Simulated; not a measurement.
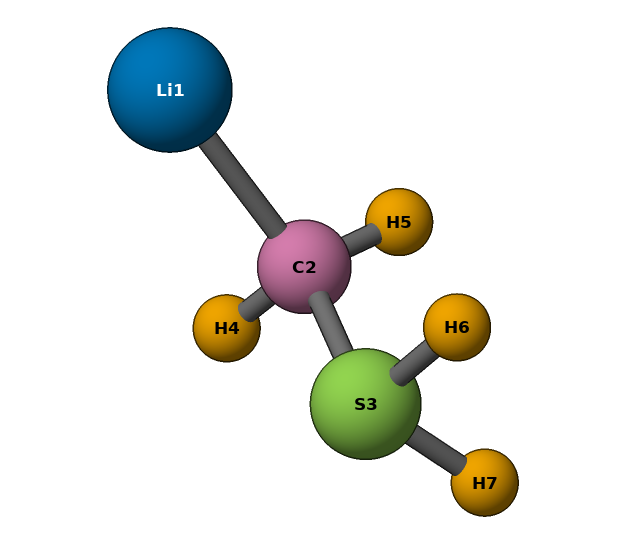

The questions are on Mulliken charges. State: charge +1, singlet. The computed structure is the end point of a PBE0-D4/def2-TZVP optimisation. No frequency run is at hand to confirm it as a minimum. Properties computed with RKS PBE0-D4/def2-TZVP.

Question: Which atom carries the highest charge (most positive or least negative)?

Answer: Li1 (0.90 e).

Question: And the lowest?

Answer: C2 (−0.89 e).

Give the Mulliken charges atom by atom.

```
atom  value (e)
 Li1       0.90
  C2      −0.89
  S3       0.13
  H4       0.21
  H5       0.21
  H6       0.22
  H7       0.21
```

Mulliken values depend strongly on the basis set and can even reverse the polarity of a bond.

The PBE0-D4/def2-TZVP relaxation behind this (7 atoms in its input) took 9.5 s (wall time) on 2 threads of Arm Neoverse V2. The host was shared, and the program was a development build.
